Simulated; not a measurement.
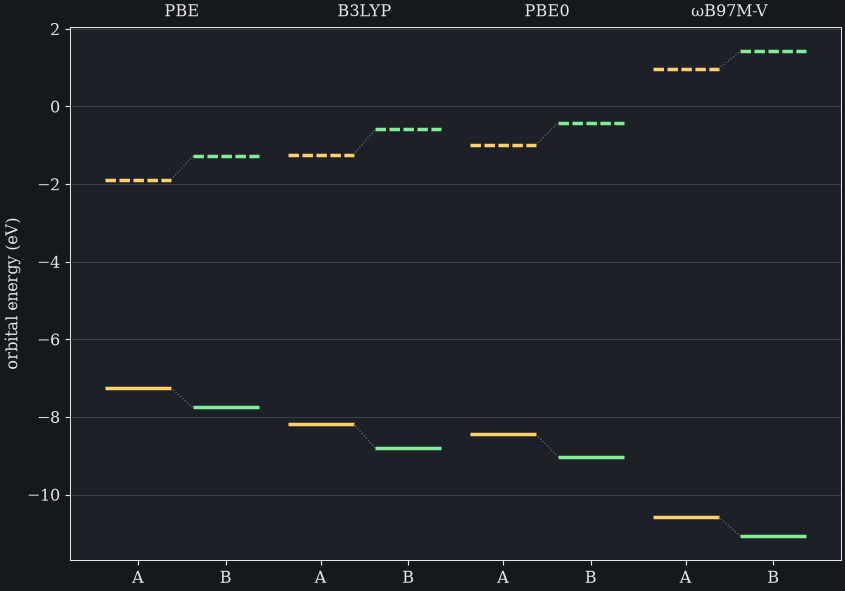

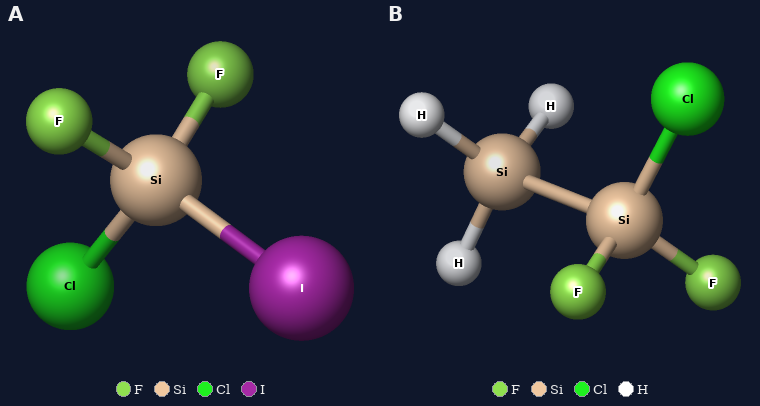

One change: A, SiIClF₂ (SMILES F[Si](F)(Cl)I), becomes B, Si₂H₃ClF₂ (SMILES F[Si](F)([SiH3])Cl). I on Si is replaced by SiH₃. HOMO (solid) and LUMO (dashed) computed in def2-TZVPP at PBE0-D4/def2-TZVP geometries, both minima by their frequencies, gas phase. Empty levels above zero depend strongly on the basis.

Q: What does the change do to HOMO and LUMO?

A: PBE: the HOMO falls by 0.50 eV, the LUMO rises by 0.61 eV, and the separation goes from 5.36 to 6.47 eV. B3LYP: the HOMO falls by 0.63 eV, the LUMO rises by 0.65 eV, and the separation goes from 6.94 to 8.22 eV. PBE0: the HOMO falls by 0.57 eV, the LUMO rises by 0.56 eV, and the separation goes from 7.46 to 8.59 eV. ωB97M-V: the HOMO falls by 0.50 eV, the LUMO rises by 0.45 eV, and the separation goes from 11.55 to 12.50 eV.

Q: Do the functionals agree on the effect?

A: They agree on the direction for both levels; the HOMO shift lies between −0.63 and −0.50 eV and the LUMO shift between 0.45 and 0.65 eV, while the separations themselves differ by up to 6.2 eV between functionals.

Known limits of this run: core potentials past krypton; spin-orbit coupling is left out, and with I it can shift these values.
